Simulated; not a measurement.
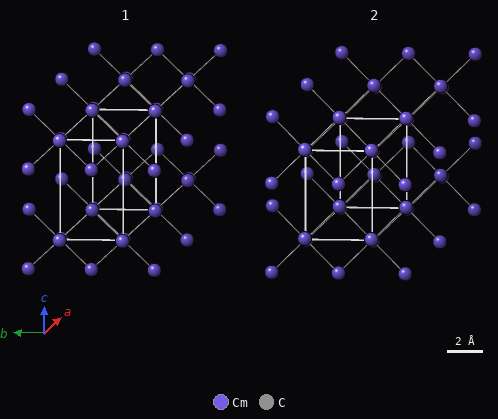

Two geometries of solid Cm₂C (built on the antiCdI2 type) (coarse preliminary run), drawn at one scale. One is the start of a relaxation, the other its converged end. The picture is a ball-and-stick view of the cell of the calculation, repeated 2 × 1 × 1 with one cell outlined, seen from a free direction.

Computed with DFT PBEsol, scalar-relativistic, plane waves, PAW. (plane-wave cutoff 420 eV; k-point mesh 6 × 6 × 4; occupations gaussian; smearing width 0.05 eV; collinear spin; cell relaxed at fixed volume; force threshold 0.04 eV/Å; at most 40 steps)

**Which of the two is the end point?**

Structure 1 is the relaxed one. The largest moves relative to the cell, 0.39 Å, are those of Cm atoms. C stays in place. The drawn cell changes at constant volume: a = b 3.859 → 3.646 Å (−5.5 %), c 6.225 → 6.973 Å (+12.0 %). Among the contacts that change: C–Cm 2.725 → 2.507 Å. Among the angles between lasting bonds that change: Cm–C–Cm 90.2° → 93.3°, C–Cm–C 90.2° → 93.3°, Cm–C–Cm 89.8° → 86.7°. The space group stays P-3m1 (No. 164). The energy falls by 319 meV per atom in 5 accepted moves (7 points after the start). Largest force component: 2.4 eV/Å at the start, 0.0017 eV/Å at the end. Pressure: −13.32 GPa at the start and −5.02 GPa at the end. At 2 points the geometry stayed and the basis and grid were re-selected for the new cell (energy shift of 3.1 meV per atom at most each time). The run may lie on a higher electronic state than the lowest, so the end point isn't shown to be the ground-state structure.

Run time: a run of the PBEsol fixed-volume relaxation behind this (3 atoms in its input) took 17 s of wall time on 4 threads of Intel Xeon Platinum 8488C (Sapphire Rapids), with a peak memory of 0.53 GiB. Launch command: `dft run input.yaml --threads 4 --pin off --max-ram 4096MiB --backend cpu --events-out ev --progress --plain --runs-dir out`. The host was shared, and the program was a development build.
